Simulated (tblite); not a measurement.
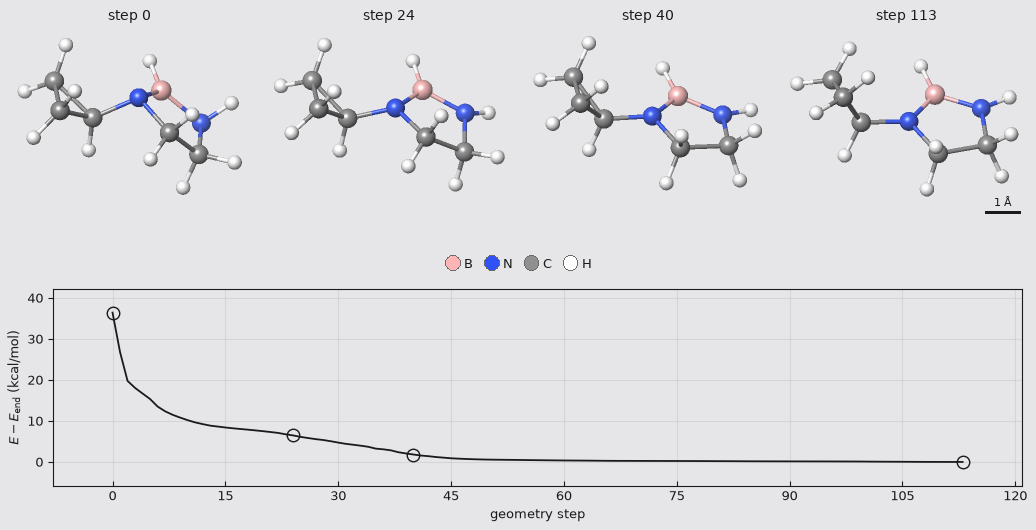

Frames of a relaxation of C5H11BN2, marked on the history of the run. Style: ball-and-stick. Shown from a free direction.

Level of theory: GFN2-xTB geometry optimisation, gas phase in tblite. 

Describe the path.

After 113 geometry steps the energy has fallen by 36.4 kcal/mol. The atom that moves furthest after the best rigid fit is an H atom (1.39 Å). By element the largest moves are H 1.39 Å, N 0.85 Å, C 0.74 Å, B 0.16 Å. Some distances before and after: B–N 1.522 → 1.401 Å, B–N 1.503 → 1.407 Å, C–N 1.468 → 1.415 Å, H–N 1.049 → 1.004 Å. Bond angles that change, for instance: B–N–C 108.1° → 132.3°, B–N–H 106.4° → 130.1°, B–N–C 101.7° → 112.5°. Among other motions, torsion angles change about C–C by about 25°. From step 0 to 24: an H atom moves most (0.58 Å), energy −29.9 kcal/mol. From step 24 to 40: H atoms move most (0.83 Å), energy −4.66 kcal/mol. From step 40 to 113: an H atom moves most (0.42 Å), energy −1.81 kcal/mol.

The GFN2-xTB geometry optimisation behind this (19 atoms in its input) took 1.2 s of wall time on one thread of Arm Neoverse N1, with a peak memory of 0.18 GiB. The host was shared with other jobs, which can slow a run.
